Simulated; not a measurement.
# Quasiparticle gap of MoSi2N4/MoSi2N4 (MoSi2N4 type bilayer), part 2 of 3

How far does one-shot GW move the PBE gap of MoSi2N4/MoSi2N4 (MoSi2N4 type bilayer)?

PBE, then G0W0 on it, plane waves, PAW. Known limits of the many-body steps: finite bands, screening cutoff and k mesh; no spin-orbit coupling in G0W0; screening cutoff under 40 eV in some runs.

So far: Set-up; Relaxation.

## 3. The PBE band structure

Levels along a band path and on the mesh show where this functional puts the band edges.

This step: DFT, PBE, plane waves, PAW; PAW set soft_1.

The cell differs from the one that the last finished run ended in (c 61.400 → 56.700 Å).

File input.yaml:

```yaml
crystal:
  lattice:
    - [2.8944902083, 0.0, 0.0]
    - [-1.4472451041, 2.5067020514, 0.0]
    - [0.0, 0.0, 56.7]
  atoms:
    - { symbol: Mo, position: [0.0, 0.0, 0.4137932901] }
    - { symbol: "N", position: [0.3333333333, 0.6666666667, 0.4357039036] }
    - { symbol: "N", position: [0.3333333333, 0.6666666667, 0.3918716826] }
    - { symbol: Si, position: [0.3333333333, 0.6666666667, 0.4663730812] }
    - { symbol: Si, position: [0.3333333333, 0.6666666667, 0.3611838387] }
    - { symbol: "N", position: [0.6666666667, 0.3333333333, 0.4752382644] }
    - { symbol: "N", position: [0.6666666667, 0.3333333333, 0.3521819916] }
    - { symbol: Mo, position: [0.0, 0.0, 0.5862067099] }
    - { symbol: "N", position: [0.6666666667, 0.3333333333, 0.6081283174] }
    - { symbol: "N", position: [0.6666666667, 0.3333333333, 0.5642960964] }
    - { symbol: Si, position: [0.6666666667, 0.3333333333, 0.6388161613] }
    - { symbol: Si, position: [0.6666666667, 0.3333333333, 0.5336269188] }
    - { symbol: "N", position: [0.3333333333, 0.6666666667, 0.6478180084] }
    - { symbol: "N", position: [0.3333333333, 0.6666666667, 0.5247617356] }
  periodic: [true, true, false]
kpoints:
  mp_grid: { grid: [9, 9, 1] }
  band_path:
    path:
      - [0, 0, 0]
      - [0.5, 0, 0]
      - [0.3333333333333, 0.3333333333333, 0]
      - [0, 0, 0]
    npoints: 10
hamiltonian:
  xc: pbe
  pseudopotentials: { kind: paw, paw: { folder: soft_1 } }
scf:
  occupations: { method: fermi_dirac, width: 0.02 }
  n_extra_bands: 8
output:
  eigenvalues: true
  forces: true
  stress: true
  write_density: true
  write_potential: true
  elf: true
  volumetric_format: npy
```

Run with:

```sh
$ dft run input.yaml --threads 8 --pin off --max-ram 17510MiB --backend cpu --events-out ev --progress --plain --runs-dir out
```

Numbers of over 12 decimals in the logs are rounded to 6 here.

What it wrote:

```text
[...]
Crystal: 14 atoms, lattice volume = 411.394 Å³
Basis set: ecut = 420 eV, 8049 PW (Γ), exchange–correlation on 40×40×768 points (8 copies of the dense FFT grid, shifted against one another)
Bands: 50, of which v1, the nominal top of the filled ones, is band 42 counted from 1 (41 counted from 0)
Symmetry: 12 space group operations
[...]
k-points: 12 of 81
[...]
SCF iter   1: F=—  HF=-15559.622330 eV  |F-HF|=—  |Δ(HF+E_count)|=         —  Δρ=1.23e-1  dr2=7.30e1  ethr=3.10e-3  ⟨swp⟩=14.2  Hψ=4723  notcnv=0
[...]
SCF iter  12: F=-15540.176013 eV  HF=-15540.176013 eV  |F-HF|=6.70e-9  |Δ(HF+E_count)|=   1.95e-8  Δρ=3.37e-6  dr2=3.14e-8  ethr=1.19e-10  ⟨swp⟩=32.3  Hψ=8626  notcnv=0
SCF 1 converged in 12 iterations: F = -15540.176013 eV  dr2 = 3.14e-8
[...]
NSCF: frozen V_eff on 31 k-points
WARN: The output density's exchange-correlation potential varies sharply where the density is thin. Do not read a vacuum level from v_tot or v_xc, or from such a field of the output density. On a cell that repeats whose density bears no net charge and no dipole along the vacuum's axis use v_es (v_loc + v_h of the components); under efield.dipole_correction with no amplitude use v_es + v_field, which holds any externa [...]
SCF converged after 12 iterations
Free energy (F): -15540.176013 eV
[...]
Internal energy: -15540.176013 eV  (E = F + TS)
E sigma→0 (E₀):  -15540.176013 eV
Fermi energy:    -4.466833 eV
[...]
--- Forces (eV/Å), atoms counted from 1 ---
  atom   1  Mo     0.00000000     0.00000000    -0.01985490
  atom   2  N      0.00000000     0.00000000     0.00767744
  atom   3  N      0.00000000     0.00000000    -0.01873878
  atom   4  Si     0.00000000     0.00000000     0.01727557
  atom   5  Si     0.00000000     0.00000000    -0.12970929
  atom   6  N      0.00000000    -0.00000000     0.01265795
  atom   7  N      0.00000000    -0.00000000    -0.06787196
  atom   8  Mo    -0.00000000    -0.00000000     0.01985490
  atom   9  N      0.00000000    -0.00000000     0.01873878
  atom  10  N     -0.00000000    -0.00000000    -0.00767744
  atom  11  Si    -0.00000000    -0.00000000     0.12970929
  atom  12  Si     0.00000000    -0.00000000    -0.01727557
  atom  13  N     -0.00000000     0.00000000     0.06787196
  atom  14  N     -0.00000000     0.00000000    -0.01265795
  max |Σ_I F_I| component: 8.33e-17 eV/Å
--- 2D stress c σ (N/m, compression-positive) ---
        9.102932       0.000000       0.000000
        0.000000       9.102932       0.000000
        0.000000       0.000000       0.000000
  P = ½ c Tr σ = 9.1029 N/m
--- Band table (eV; the first three rows and the last of 12) ---
  k-point 0: bands = [... 38 lower, -7.9052, -7.3427, -5.4098, -5.3034, -2.5616, -2.5616, -2.5607, -2.5607, ... 4 higher]
  k-point 1: bands = [... 38 lower, -7.6016, -7.2954, -5.6433, -5.5979, -2.7530, -2.6793, -2.6021, -2.6019, ... 4 higher]
  k-point 2: bands = [... 38 lower, -7.7464, -7.4078, -6.3456, -6.3283, -2.6755, -2.6541, -2.6526, -2.5838, ... 4 higher]
  k-point 11: bands = [... 38 lower, -7.6259, -7.6259, -5.7037, -5.7037, -3.6026, -3.6026, -1.2776, -1.2776, ... 4 higher]
```

The job ended after 6.3 s (8 threads of Arm Neoverse V2, shared host; peak memory 1.4 GiB; 48 s of CPU time).

Reading the cycles: dr2 is the Hartree energy of the density residual (eV), the measure of convergence; HF is the Harris–Foulkes estimate of the energy, which meets the free energy F at convergence.

This step gave:

| Item | Value |
| --- | --- |
| filled bands | 42 |
| gap | 1.701 eV |
| valence top at | Γ |
| conduction bottom at | K |
| least direct gap | 2.101 eV |
| cell height | 56.70 Å |
| thickness between outer atoms | 16.76 Å |
| ionisation potential (top face) | 5.303 eV |
| electron affinity (top face) | 3.602 eV |

Over mesh and path the gap is 1.701 eV, from k = Γ to k = (0.333, 0.333, 0.000). The least direct gap found is 2.101 eV, at k = (0.333, 0.333, 0.000). The program's warnings for this run: xc potential rough in thin density.

Electronic bands along the path, in eV, zero at the top of the highest nominally filled band:

| point | band 39 | band 40 | band 41 | band 42 | band 43 | band 44 | band 45 | band 46 |
| --- | --- | --- | --- | --- | --- | --- | --- | --- |
| Γ | -2.60 | -2.04 | -0.11 | 0.00 | 2.74 | 2.74 | 2.74 | 2.74 |
| M | -2.04 | -1.95 | -1.10 | -1.09 | 2.35 | 2.39 | 2.81 | 2.88 |
| K | -2.32 | -2.32 | -0.40 | -0.40 | 1.70 | 1.70 | 4.03 | 4.03 |
| Γ | -2.60 | -2.04 | -0.11 | 0.00 | 2.74 | 2.74 | 2.74 | 2.74 |

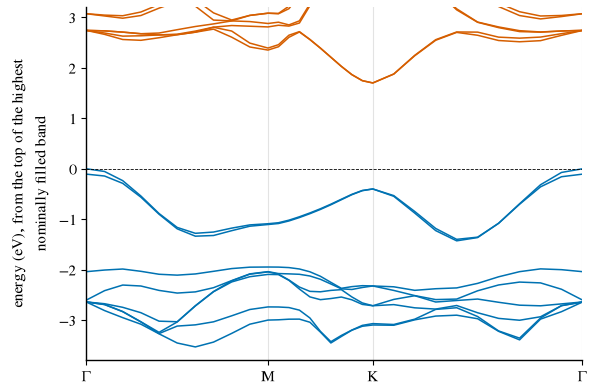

Electronic bands along the path; lines of filled and empty bands in two colours.

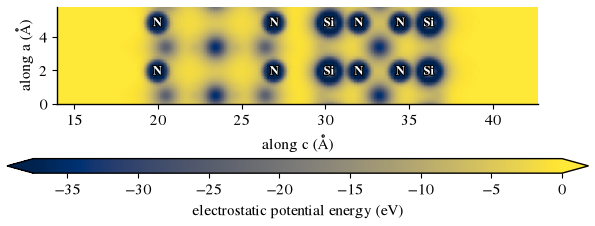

Electrostatic potential energy in the ca plane at fractional y = 0.333, with atoms of N and Si within 0.2 Å of it. With pseudopotentials it is smooth inside the atoms' cores, unlike the true potential. The far vacuum is left out of the map.

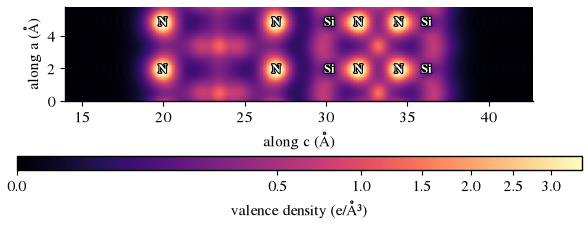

Valence density in the ca plane at fractional y = 0.333, with atoms of N and Si within 0.2 Å of it. It is the smooth field of the valence electrons, not physical close to the nuclei. The colour scale is stretched toward low values. The far vacuum is left out of the map.

## 4. The quasiparticle correction

G0W0 replaces the xc potential by a self-energy built once from the orbitals of the start. Levels are corrected in the window of bands that the input names, at points of the mesh.

This step: G0W0 on PBE, plane waves, PAW; PAW set soft_1.

input.yaml, as its differences from that of step 3:

```diff
@@ -22,10 +22,3 @@
 kpoints:
-  mp_grid: { grid: [9, 9, 1] }
-  band_path:
-    path:
-      - [0, 0, 0]
-      - [0.5, 0, 0]
-      - [0.3333333333333, 0.3333333333333, 0]
-      - [0, 0, 0]
-    npoints: 10
+  mp_grid: { grid: [6, 6, 1] }
 hamiltonian:
@@ -34,11 +27,9 @@
 scf:
-  occupations: { method: fermi_dirac, width: 0.02 }
-  n_extra_bands: 8
-output:
-  eigenvalues: true
-  forces: true
-  stress: true
-  write_density: true
-  write_potential: true
-  elf: true
-  volumetric_format: npy
+  occupations: { method: fixed }
+  convergence: { dr2_threshold: 1.0e-10 }
+gw:
+  n_empty_bands: 381
+  ecut_chi: 55.0
+  qp_bands: [v4, c4]
+  qp_kpoints: band_edges
+  screening: { model: contour_deformation }
```

What it wrote:

```text
[...]
Crystal: 14 atoms, lattice volume = 411.394 Å³
Basis set: ecut = 420 eV, 8049 PW (Γ)
Bands: 56, of which v1, the nominal top of the filled ones, is band 42 counted from 1 (41 counted from 0)
Symmetry: 12 space group operations
[...]
k-points: 7 of 36
[...]
SCF iter   1: F=—  HF=-15559.615714 eV  |F-HF|=—  |Δ(HF+E_count)|=         —  Δρ=1.23e-1  dr2=7.30e1  ethr=3.10e-3  ⟨swp⟩=7.6  Hψ=2333  notcnv=0  defer=79
[...]
SCF iter  16: F=-15540.172451 eV  HF=-15540.172451 eV  |F-HF|=2.93e-10  |Δ(HF+E_count)|=  4.91e-11  Δρ=8.69e-8  dr2=9.84e-11  ethr=1.00e-12  ⟨swp⟩=3.9  Hψ=974  notcnv=0
SCF 1 converged in 16 iterations: F = -15540.172451 eV  dr2 = 9.84e-11
[...]
G₀W₀ screening: q 1/7
[... further progress lines ...]
SCF converged after 16 iterations
Free energy (F): -15540.172451 eV
[...]
Internal energy: -15540.172451 eV  (E = F + TS)
E sigma→0 (E₀):  -15540.172451 eV
Fermi energy:    -5.305528 eV
[...]
--- Band table (eV; the first three rows and the last of 7) ---
  k-point 0: bands = [... 38 lower, -7.9062, -7.3434, -5.4120, -5.3055, -2.5623, -2.5623, -2.5615, -2.5615, ... 10 higher]
  k-point 1: bands = [... 38 lower, -7.6549, -7.3585, -5.9790, -5.9613, -2.7462, -2.6536, -2.6378, -2.6371, ... 10 higher]
  k-point 2: bands = [... 38 lower, -7.6937, -7.3556, -6.6459, -6.5777, -2.5447, -2.5363, -2.5343, -2.4470, ... 10 higher]
  k-point 6: bands = [... 38 lower, -7.6259, -7.6259, -5.7039, -5.7039, -3.6052, -3.6051, -1.2777, -1.2777, ... 10 higher]
  ° read free of the cell's end (the report's vacuum.weakly_bound_levels)
--- G₀W₀: contour deformation, 6 samples at zero and on the imaginary axis and 2 off it, 36 q-points, 381 empty bands' worth ---
  eigenvalues of the whole cell's RPA ε∞ on this k-mesh (on a slab, of 1 + 4πα/V) = 1.2713, 3.8644, 3.8644; static W/v taken at q = 0 is 0.357826
  gw.qp_kpoints: band_edges: 6 of 7 stored k-points solved, in 1 pass; an edge of the gap read off the rows below is read off those points alone
    valence top: of the k-points left out ik 4 came nearest to being solved in a further pass, in band 42 (counted from 1, as in the quasiparticle table): it holds the edge there only if its correction is more favourable than any solved in that band by at least 1.317 eV; those differ by 0.251 eV
    conduction bottom: of the k-points left out ik 4 came nearest to being solved in a further pass, in band 43 (counted from 1, as in the quasiparticle table): it holds the edge there only if its correction is more favourable than any solved in that band by at least 0.700 eV; those differ by 0.321 eV
    ik  band        ε_KS         Σx   Σc(E_QP)       V_xc       Z   E_QP_lin       E_QP  E_QP is
     0    39     -7.9062   -21.2111     3.7037   -17.3320  0.7581    -8.0822    -8.0816  root
     0    40     -7.3434   -21.5771     3.6746   -17.7988  0.7641    -7.4473    -7.4470  root
     0    41     -5.4120   -21.0086     1.4012   -19.9235  0.7610    -5.0972    -5.0960  root
     0    42     -5.3055   -21.1571     1.4785   -20.0107  0.7622    -4.9747    -4.9734  root
     0    43     -2.5623   -15.2273    -3.8147   -20.2060  0.7533    -1.3630    -1.3982  root
     0    44     -2.5623   -15.2273    -3.8147   -20.2060  0.7533    -1.3630    -1.3982  root
     0    45     -2.5615   -15.2318    -3.8144   -20.2105  0.7532    -1.3620    -1.3972  root
     0    46     -2.5615   -15.2318    -3.8144   -20.2105  0.7532    -1.3620    -1.3972  root
     1    39     -7.6549   -21.6177     3.6814   -17.8994  0.7579    -7.6919    -7.6919  root
     1    40     -7.3585   -21.7358     3.6859   -17.9852  0.7619    -7.4232    -7.4231  root
     1    41     -5.9790   -20.9201     1.7019   -19.4748  0.7562    -5.7234    -5.7224  root
     1    42     -5.9613   -20.9229     1.7139   -19.4653  0.7568    -5.7060    -5.7050  root
     1    43     -2.7462   -14.6914    -3.8065   -19.5692  0.7627    -1.6481    -1.6749  root
     1    44     -2.6536   -14.8980    -3.7932   -19.7931  0.7600    -1.5216    -1.5517  root
     1    45     -2.6378   -15.4730    -3.8956   -20.5265  0.7538    -1.4457    -1.4800  root
     1    46     -2.6371   -15.4744    -3.8956   -20.5281  0.7538    -1.4446    -1.4790  root
     2    39     -7.6937   -21.1927     3.6746   -17.3142  0.7571    -7.8984    -7.8975  root
     2    40     -7.3556   -21.5169     3.6574   -17.7049  0.7614    -7.5105    -7.5101  root
     2    41     -6.6459   -20.2532     1.8615   -18.5257  0.7543    -6.5123    -6.5120  root
     2    42     -6.5777   -20.4662     1.9694   -18.6315  0.7555    -6.4433    -6.4430  root
     2    43     -2.5447   -14.1028    -4.0981   -19.2516  0.7632    -1.4665    -1.4941  root
     2    44     -2.5363   -16.2952    -4.3443   -21.8138  0.7501    -1.3240    -1.3619  root
     2    45     -2.5343   -16.3009    -4.3446   -21.8204  0.7500    -1.3213    -1.3593  root
     2    46     -2.4470   -14.6280    -4.0912   -19.8128  0.7579    -1.3207    -1.3534  root
     3    39     -7.3436   -21.7540     3.4525   -18.4785  0.7518    -7.1672    -7.1667  root
     3    40     -7.2510   -21.5142     3.7475   -17.5533  0.7623    -7.4652    -7.4644  root
     3    41     -6.4096   -20.0462     1.7944   -18.3665  0.7624    -6.2950    -6.2947  root
     3    42     -6.3939   -20.1505     1.8281   -18.4416  0.7620    -6.2750    -6.2747  root
     3    43     -2.9514    -8.8265    -4.1875   -13.8567  0.7990    -2.0956    -2.1087  root
     3    44     -2.9114    -8.6461    -4.1977   -13.6976  0.7989    -2.0440    -2.0578  root
     3    45     -2.4927   -10.0430    -4.2621   -15.2581  0.7862    -1.5193    -1.5397  root
     3    46     -2.4245    -9.5515    -4.2904   -14.7975  0.7891    -1.4484    -1.4689  root
     5    39     -7.5948   -21.4257     3.7265   -17.4737  0.7573    -7.8213    -7.8203  root
     5    40     -7.4531   -21.5858     3.7604   -17.6198  0.7602    -7.6594    -7.6586  root
     5    41     -6.3353   -20.8242     1.7319   -19.3438  0.7570    -6.0849    -6.0839  root
     5    42     -6.3001   -20.9507     1.8029   -19.4017  0.7574    -6.0472    -6.0462  root
     5    43     -2.8034   -16.8438    -3.8493   -21.8279  0.7508    -1.6355    -1.6687  root
     5    44     -2.7865   -16.9425    -3.8481   -21.9333  0.7500    -1.6098    -1.6439  root
     5    45     -1.6819   -15.3845    -4.8583   -21.3861  0.7433    -0.4946    -0.5386  root
     5    46     -1.6588   -16.4292    -4.9074   -22.5106  0.7353    -0.4353    -0.4850  root
     6    39     -7.6259   -21.0315     3.4811   -17.2228  0.7596    -7.9558    -7.9535  root
     6    40     -7.6259   -21.0315     3.4811   -17.2228  0.7596    -7.9558    -7.9535  root
     6    41     -5.7039   -20.8977     1.2808   -19.9869  0.7621    -5.3355    -5.3339  root
     6    42     -5.7039   -20.8977     1.2808   -19.9869  0.7621    -5.3355    -5.3339  root
     6    43     -3.6052   -17.2246    -3.2443   -21.5584  0.7567    -2.4911    -2.5158  root
     6    44     -3.6052   -17.2246    -3.2443   -21.5584  0.7567    -2.4911    -2.5158  root
     6    45     -1.2777   -16.0987    -5.0593   -22.2987  0.7315    -0.0848    -0.1369  root
     6    46     -1.2777   -16.0987    -5.0593   -22.2987  0.7315    -0.0848    -0.1369  root
```

Elapsed: 1.8 min, on 8 threads; peak memory 4.6 GiB.

This step gave:

| Quantity | Value |
| --- | --- |
| bands summed | 423 |
| plane waves in the screening matrix | 375 |
| q-points in the mesh | 36 |
| G0W0 gap over the corrected points | 2.458 eV |
| k of the valence top | 0, 0, 0 |
| k of the conduction bottom | 0.3333, 0.3333, 0 |
| starting gap on the mesh | 1.700 eV |
| Z at the valence top | 0.7622 |
| Z at the conduction bottom | 0.7567 |
| least direct G0W0 gap over the corrected points | 2.818 eV |

Over 6 of 7 irreducible mesh points the G0W0 gap is 2.458 eV, from k = Γ to k = (0.333, 0.333, 0.000). The PBE gap of this run on the mesh is 1.700 eV. The two states that bound the G0W0 gap lie that far apart at the start, so the correction of the gap is 2.458 − 1.700 = +0.758 eV. The start of this run differs from the step before in mesh (9×9×1 and 6×6×1).

Labels follow the order of the start: v1 is the top filled band, c1 the lowest empty one; levels that stay degenerate share a row, the window can cut a multiplet, doubted levels are not marked in this list, bands outside the window were not corrected, and the list may be a part of the corrected levels. Levels before and after the correction, in eV, zero at the valence-band top of each column:

|  | conduction bottom | valence top |
| --- | --- | --- |
| Kohn-Sham | 1.70 | 0.00 |
| G0W0 | 2.46 | 0.00 |

|  | level | occupation | energy (eV) |
| --- | --- | --- | --- |
| Kohn-Sham | Γ v3 | 2 | -2.038 |
| Kohn-Sham | Γ v2 | 2 | -0.106 |
| Kohn-Sham | Γ v1 | 2 | 0.000 |
| Kohn-Sham | Γ c1-c3 | 0 | 2.743 |
| Kohn-Sham | (0.333 0.333 0) v3 | 2 | -2.320 |
| Kohn-Sham | (0.333 0.333 0) v2-v1 | 2 | -0.398 |
| Kohn-Sham | (0.333 0.333 0) c1-c2 | 0 | 1.700 |
| Kohn-Sham | (0.333 0.333 0) c3 | 0 | 4.028 |
| G0W0 | Γ v3 | 2 | -2.474 |
| G0W0 | Γ v2 | 2 | -0.123 |
| G0W0 | Γ v1 | 2 | 0.000 |
| G0W0 | Γ c1-c3 | 0 | 3.575 |
| G0W0 | (0.333 0.333 0) v3 | 2 | -2.980 |
| G0W0 | (0.333 0.333 0) v2-v1 | 2 | -0.360 |
| G0W0 | (0.333 0.333 0) c1-c2 | 0 | 2.458 |
| G0W0 | (0.333 0.333 0) c3 | 0 | 4.836 |

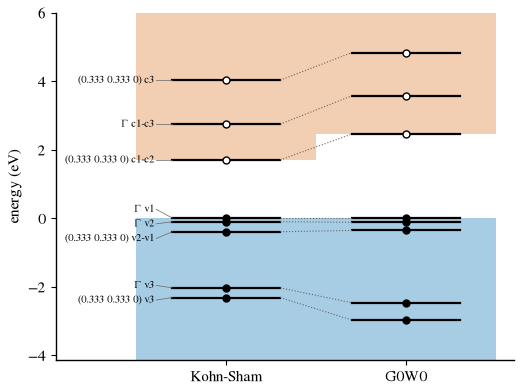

Levels before and after the correction. Shaded: valence and conduction bands. Filled marks are occupied levels, open marks empty ones.

The parts of the quasiparticle energy for the two states that bound the G0W0 gap, in eV on the run's own scale (QP = start + Σx + Σc − Vxc, with Σc at the quasiparticle energy):

| edge | k | band | start | Σx | Σc | Vxc | Z | QP |
| --- | --- | --- | --- | --- | --- | --- | --- | --- |
| valence top | Γ | 42 | −5.306 | −21.157 | 1.478 | −20.011 | 0.762 | −4.973 |
| conduction bottom | (0.333, 0.333, 0.000) | 43 | −3.605 | −17.225 | −3.244 | −21.558 | 0.757 | −2.516 |

[end of part 2 of 3]

[Paths, hosts, dates, memory and timing lines, banners, echoed tables and standing remarks are left out of the program output.]

[Logs are printed without paths, hosts, clocks, repeated set-up lines and the standing remarks that a program may print on its own settings, such as how far it seeks lower states.]

[Runs of the session that timed out or met a known fault of the program may be left out.]

[Cells called generated may have been cut or substituted from an entry of the Crystallography Open Database or the Materials Project.]

[Hosts, paths, dates, database ids (printed as entryN), source tags and the programs' standing remarks are cut or masked in the printed files.]
